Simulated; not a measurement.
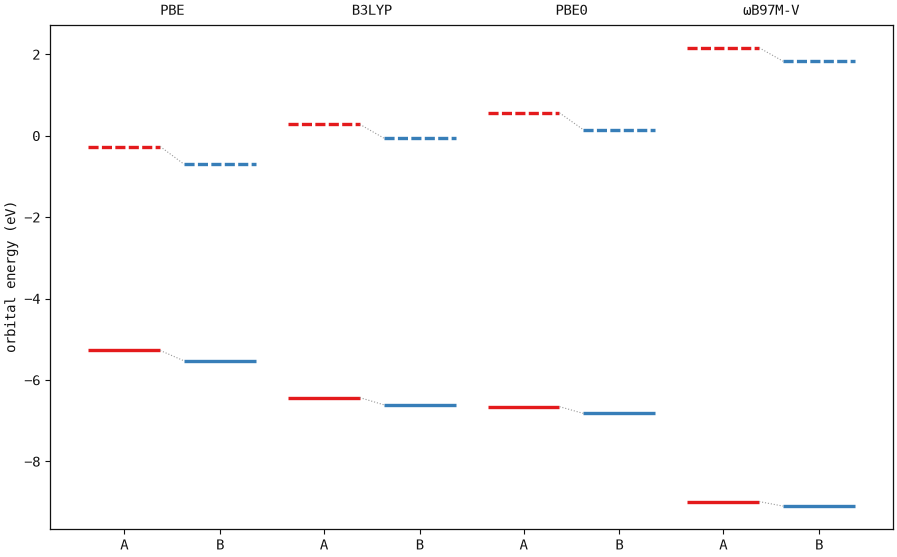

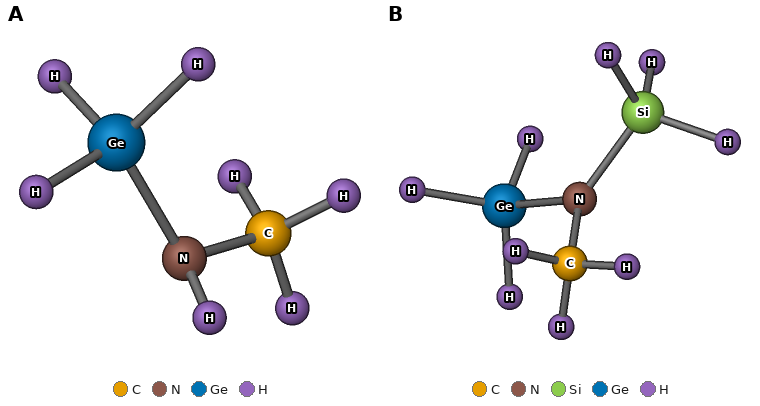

One change: A, CH₇GeN (SMILES C[NH][GeH3]), becomes B, CH₉GeNSi (SMILES C[N]([SiH3])[GeH3]). H on N is replaced by SiH₃. HOMO (solid) and LUMO (dashed) computed in def2-TZVPP at PBE0-D4/def2-TZVP geometries, both minima by their frequencies, gas phase. Empty levels above zero depend strongly on the basis.

Question: What does the change do to HOMO and LUMO?

Answer: PBE: the HOMO falls by 0.26 eV, the LUMO falls by 0.44 eV, and the separation goes from 5.01 to 4.83 eV. B3LYP: the HOMO falls by 0.18 eV, the LUMO falls by 0.34 eV, and the separation goes from 6.71 to 6.55 eV. PBE0: the HOMO falls by 0.17 eV, the LUMO falls by 0.42 eV, and the separation goes from 7.22 to 6.97 eV. ωB97M-V: the HOMO falls by 0.11 eV, the LUMO falls by 0.33 eV, and the separation goes from 11.15 to 10.93 eV.

Question: Do the functionals agree on the effect?

Answer: They agree on the direction for both levels; the HOMO shift lies between −0.26 and −0.11 eV and the LUMO shift between −0.44 and −0.33 eV, while the separations themselves differ by up to 6.1 eV between functionals.
